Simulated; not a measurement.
The calculation's input:

```
crystal:
  periodic: [false, false, false]
  atoms:
    - { symbol: "N", position_ang: [1.5403, -1.782, 0.9069] }
    - { symbol: C, position_ang: [0.6718, -0.5805, 1.1317] }
    - { symbol: "N", position_ang: [0.0678, -0.2915, -0.1653] }
    - { symbol: Si, position_ang: [-0.9991, 0.9069, -0.381] }
    - { symbol: O, position_ang: [-0.233, 2.2851, -0.5879] }
    - { symbol: O, position_ang: [-1.7833, 0.5083, -1.8012] }
    - { symbol: H, position_ang: [0.9254, -2.4177, 0.432] }
    - { symbol: H, position_ang: [2.2531, -1.4824, 0.216] }
    - { symbol: H, position_ang: [1.2905, 0.2652, 1.5566] }
    - { symbol: H, position_ang: [-0.0823, -0.8198, 1.9071] }
    - { symbol: H, position_ang: [0.8496, -0.0237, -0.7478] }
    - { symbol: H, position_ang: [-2.0087, 0.9476, 0.7563] }
    - { symbol: H, position_ang: [-0.6506, 2.908, -1.2629] }
    - { symbol: H, position_ang: [-1.8544, -0.4526, -1.9317] }
basis:
  gaussian: { orbitals: def2-SVP }
hamiltonian:
  xc: b3lyp
relax:
  f_tol: 0.015
  max_steps: 40
output:
  orbitals: {}
```

Launched as:

```sh
dft run input.yaml --threads 2 --pin off --max-ram 3072MiB --backend cpu --events-out ev --progress --plain --runs-dir out
```

The fields are those of the relaxed geometry.

All numbers below come from RKS B3LYP/def2-SVP.

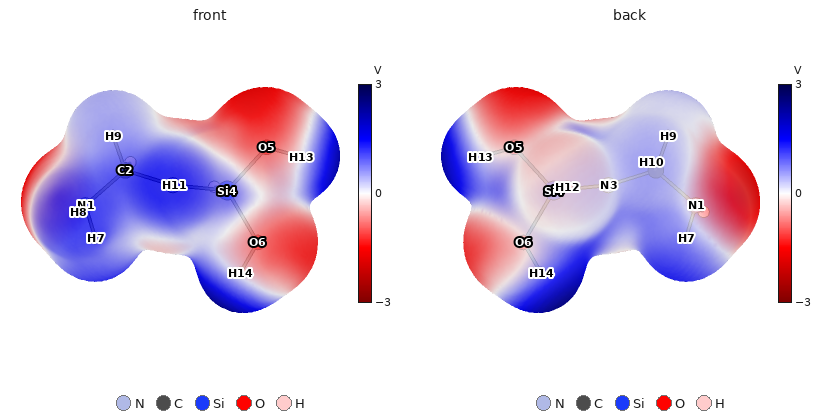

CH8N2O2Si (SMILES NCN[SiH](O)O). The molecular electrostatic potential painted on the density surface at 0.002 e/bohr³, seen from the front and from behind; the colour scale runs from red (negative) to blue (positive).

### Describe the electrostatic potential map.

The most negative region (about −1.8 V) lies over N1, the most positive (about +2.4 V) over H14. N1 is a likely acceptor of a hydrogen bond.

The B3LYP/def2-SVP relaxation behind this (14 atoms in its input) took 54 s on 2 threads of Arm Neoverse V1, with a peak memory of 0.31 GiB. The host was shared, so the time is rough. The program was a development build.
